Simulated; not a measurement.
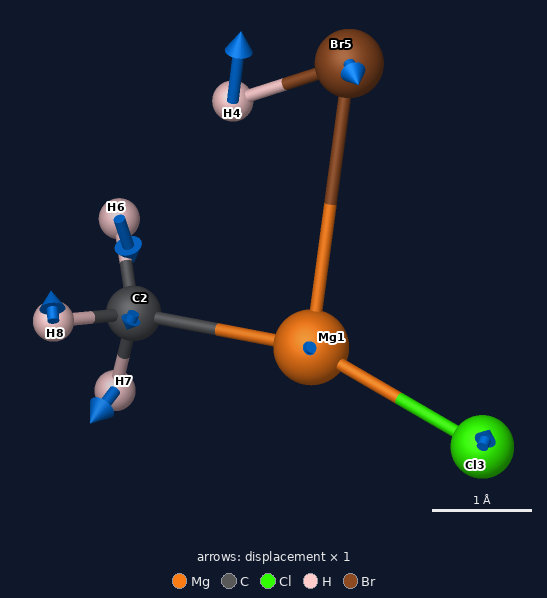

This is a relaxation of CH4BrClMg (started from a transition state, displaced along its imaginary mode). The starting structure is drawn; blue arrows show the displacements, at their true length. The two geometries are superimposed by the best rigid fit.

Style: ball-and-stick. Shown at a tilt.

The calculation used RKS PBE0-D4/def2-TZVP. (force threshold 0.005 eV/Å; at most 200 steps)

Atoms of which element are displaced furthest, and by how much?

Hydrogen: up to 0.84 Å, against 0.34 Å for bromine.

What did the optimiser do to the structure, and how much energy did it gain?

The energy falls by 8.29 kJ/mol in 12 geometry steps. The largest force component goes from 0.33 to 0.00077 eV/Å. The atom that moves furthest after the best rigid fit is H4 (0.84 Å). Largest moves by element: H 0.84 Å, Br 0.34 Å, Cl 0.25 Å, C 0.21 Å, Mg 0.11 Å. Some distances before and after: Mg1–Br5 2.945 → 2.852 Å, H4–Br5 1.450 → 1.426 Å, C2–H6 1.110 → 1.096 Å, Mg1–Cl3 2.222 → 2.210 Å. Among the angles between lasting bonds that change: Mg1–Br5–H4 63.6° → 95.8°, Cl3–Mg1–Br5 106.0° → 94.5°, C2–Mg1–Br5 91.4° → 101.6°. Among other motions, groups turn about Mg1–C2 by about 35°. Cost: 38 s on 4 threads of Arm Neoverse V2, with other jobs on the host.
